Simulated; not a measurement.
C3H9NSi: several calculations on one system

Part 1: Relaxation

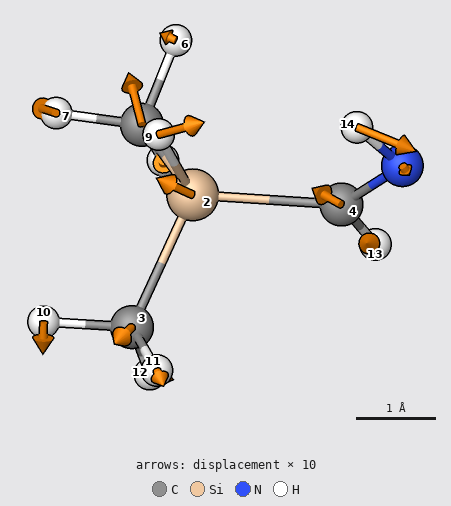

A relaxation of C₃H₉NSi. The starting structure is drawn; orange arrows show the displacements, magnified 10 times. The two geometries are superimposed by the best rigid fit.

A ball-and-stick model, seen at a tilt.

The run was meant to prepare an end point of a later path (torsion) calculation, from a guessed geometry; whether the relaxed structure still is that end point isn't judged here.

The calculation used RKS PBE0-D4/def2-SVP. Set-up: no spin polarisation; force threshold 0.015 eV/Å; at most 40 steps.

Q: Describe the change and its energy.

A: The atom that moves furthest after the best rigid fit is an H atom (0.088 Å). By element the largest moves are H 0.088 Å, C 0.086 Å, Si 0.062 Å, N 0.020 Å. Some distances before and after: C–Si 1.799 → 1.879 Å, C–H 1.184 → 1.110 Å, C–H 1.158 → 1.101 Å, C–H 1.045 → 1.102 Å. Among the angles between lasting bonds that change: Si–C–H 112.4° → 117.5°, N–C–H 119.9° → 115.4°, H–C–H 103.4° → 108.0°. The energy falls by 40.7 kJ/mol in 7 geometry steps. Largest force component: 3.6 eV/Å at the start, 0.0063 eV/Å at the end. Cost: 22 s on 2 threads of INTEL(R) XEON(R) PLATINUM 8581C CPU @ 2.10GHz (Emerald Rapids) (shared host), peak memory 0.3 GiB.

Part 2: Relaxation

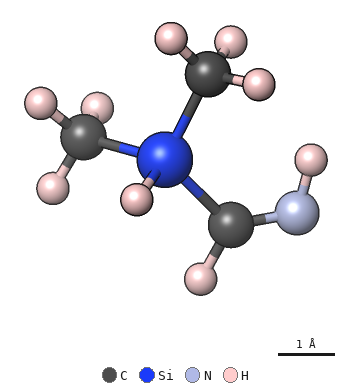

C$_{3}$H$_{9}$NSi, before the relaxation. The picture is a ball-and-stick view, seen at a tilt.

The run was meant to prepare an end point of a later path (torsion) calculation, from a guessed geometry; whether the relaxed structure still is that end point isn't judged here.

Level of theory: RKS PBE0-D4/def2-SVP.

Input file:
```yaml
crystal:
  periodic: [false, false, false]
  atoms:
    - { symbol: C, position_ang: [-1.3619, 0.9812, 0.517] }
    - { symbol: Si, position_ang: [0.2142, 0.1941, 0.1517] }
    - { symbol: C, position_ang: [0.3254, -1.3954, 1.089] }
    - { symbol: C, position_ang: [0.5067, -0.0909, -1.6967] }
    - { symbol: "N", position_ang: [-0.28152, 0.13704, -2.62553] }
    - { symbol: H, position_ang: [-1.4856, 1.9962, -0.0263] }
    - { symbol: H, position_ang: [-1.4967, 1.2274, 1.5791] }
    - { symbol: H, position_ang: [-2.2089, 0.4138, 0.1816] }
    - { symbol: H, position_ang: [1.3086, 1.1209, 0.6564] }
    - { symbol: H, position_ang: [0.2634, -1.2189, 2.2018] }
    - { symbol: H, position_ang: [1.317, -1.8729, 0.9467] }
    - { symbol: H, position_ang: [-0.405, -2.0933, 0.8212] }
    - { symbol: H, position_ang: [1.51954, -0.66584, -1.90882] }
    - { symbol: H, position_ang: [-1.14856, 0.54509, -2.21375] }
basis:
  gaussian: { orbitals: def2-SVP }
hamiltonian:
  xc: pbe0
  dispersion: d4
relax:
  f_tol: 0.015
  max_steps: 40
```

Command:
```bash
dft run input.yaml --threads 2 --pin off --max-ram 3072MiB --backend cpu --events-out ev --progress --plain --runs-dir out
```

> What does the optimiser find from here?

The atom that moves furthest after the best rigid fit is H13 (0.11 Å). By element the largest moves are H 0.11 Å, C 0.09 Å, Si 0.08 Å, N 0.06 Å. Among the contacts that change: C1–Si2 1.799 → 1.879 Å, C4–H13 1.184 → 1.110 Å, C1–H6 1.158 → 1.101 Å, C3–H12 1.045 → 1.101 Å. Bond angles that change, for instance: Si2–C4–H13 112.4° → 117.5°, C1–Si2–C4 113.5° → 108.4°, H6–C1–H8 103.4° → 108.3°. Over 6 accepted moves (8 points after the start) the energy falls by 9.93 kcal/mol. The largest force component goes from 3 to 0.0059 eV/Å. The line search rejected the trial steps at points 2, 5 of the run, counted from 0.

Final geometry:

```xyz
14

C    -1.3993    1.0361    0.4627
Si    0.2664    0.2028    0.2138
C     0.3837   -1.4256    1.1451
C     0.5030   -0.1204   -1.6483
N    -0.3187    0.1492   -2.5843
H    -1.4617    1.9878   -0.0881
H    -1.5634    1.2594    1.5284
H    -2.2251    0.3879    0.1281
H     1.3694    1.1108    0.6691
H     0.2896   -1.2676    2.2309
H     1.3517   -1.9167    0.9594
H    -0.4138   -2.1160    0.8289
H     1.4476   -0.6065   -1.9687
H    -1.1629    0.5973   -2.2035
```

After the run, drawn alike:

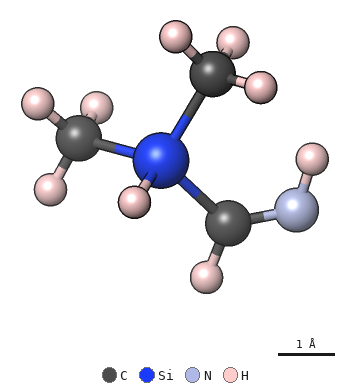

Part 3: Path

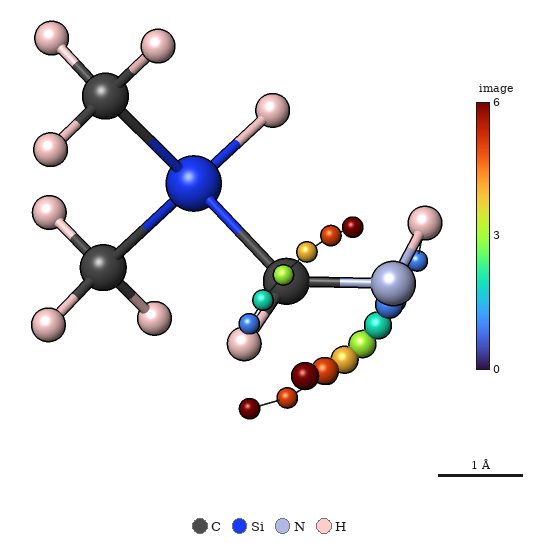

A search for the minimum-energy path of C3H9NSi by the nudged elastic band. Images are numbered from 0 (start) to 6 (end). The start is drawn whole; smaller spheres mark the moving atoms (N, H) in the later images, joined by lines and coloured by the number of the image. A ball-and-stick model, seen from a free direction.

The calculation used RKS PBE0-D4/def2-SVP.

Input
```yaml
crystal:
  periodic: [false, false, false]
  atoms:
    - { symbol: C, position_ang: [-1.420404, 1.044354, 0.520031] }
    - { symbol: Si, position_ang: [0.239697, 0.2235, 0.200576] }
    - { symbol: C, position_ang: [0.365287, -1.410759, 1.12005] }
    - { symbol: C, position_ang: [0.463104, -0.070865, -1.665305] }
    - { symbol: "N", position_ang: [1.380717, 0.400686, -2.413275] }
    - { symbol: H, position_ang: [-1.496334, 2.007099, -0.008056] }
    - { symbol: H, position_ang: [-1.567187, 1.232086, 1.59537] }
    - { symbol: H, position_ang: [-2.245411, 0.401115, 0.174749] }
    - { symbol: H, position_ang: [1.361142, 1.13671, 0.602636] }
    - { symbol: H, position_ang: [0.24908, -1.262514, 2.20526] }
    - { symbol: H, position_ang: [1.339106, -1.892481, 0.943642] }
    - { symbol: H, position_ang: [-0.422797, -2.105487, 0.788586] }
    - { symbol: H, position_ang: [-0.277711, -0.722951, -2.174037] }
    - { symbol: H, position_ang: [2.018812, 0.990307, -1.861428] }
basis:
  gaussian: { orbitals: def2-SVP }
hamiltonian:
  xc: pbe0
  dispersion: d4
neb:
  order_check: false
  images: 5
  f_tol: 0.03
  max_iterations: 60
  initial_path: idpp
  final_atoms:
    - { symbol: C, position_ang: [-1.15366058, 1.16434414, 0.3832996] }
    - { symbol: Si, position_ang: [0.44848326, 0.18366792, 0.33519873] }
    - { symbol: C, position_ang: [0.25857186, -1.51182778, 1.12394646] }
    - { symbol: C, position_ang: [0.96928985, -0.02541877, -1.48494481] }
    - { symbol: "N", position_ang: [0.34680879, 0.39538035, -2.51421726] }
    - { symbol: H, position_ang: [-1.03546741, 2.15510787, -0.08309135] }
    - { symbol: H, position_ang: [-1.47640167, 1.32498455, 1.4237659] }
    - { symbol: H, position_ang: [-1.96505506, 0.63120391, -0.13777629] }
    - { symbol: H, position_ang: [1.53460861, 0.93696958, 1.04308598] }
    - { symbol: H, position_ang: [-0.00489055, -1.42462618, 2.18967777] }
    - { symbol: H, position_ang: [1.19594257, -2.08549084, 1.0550358] }
    - { symbol: H, position_ang: [-0.53202962, -2.09106674, 0.62179671] }
    - { symbol: H, position_ang: [1.90713513, -0.58183154, -1.68959392] }
    - { symbol: H, position_ang: [-0.5062342, 0.89940353, -2.23738432] }
```

Run as
```bash
dft run input.yaml --threads 2 --pin off --max-ram 3072MiB --backend cpu --events-out ev --progress --plain --runs-dir out
```

Q: Describe the path and its energy.

A: The motion is a rotation about the C–Si bond by about 120°. No bond forms or breaks between the ends. The energy climbs by 0.038 eV to image 3 and then falls by 0.046 eV, so the end point sits at −0.008 eV. The band converged in 8 iterations. The largest component of the band force went from 1.2 to 0.025 eV/Å. The climbing image converged on the top of the path. Its vibrational analysis gives one imaginary mode (73i cm⁻¹), as a transition state must have.
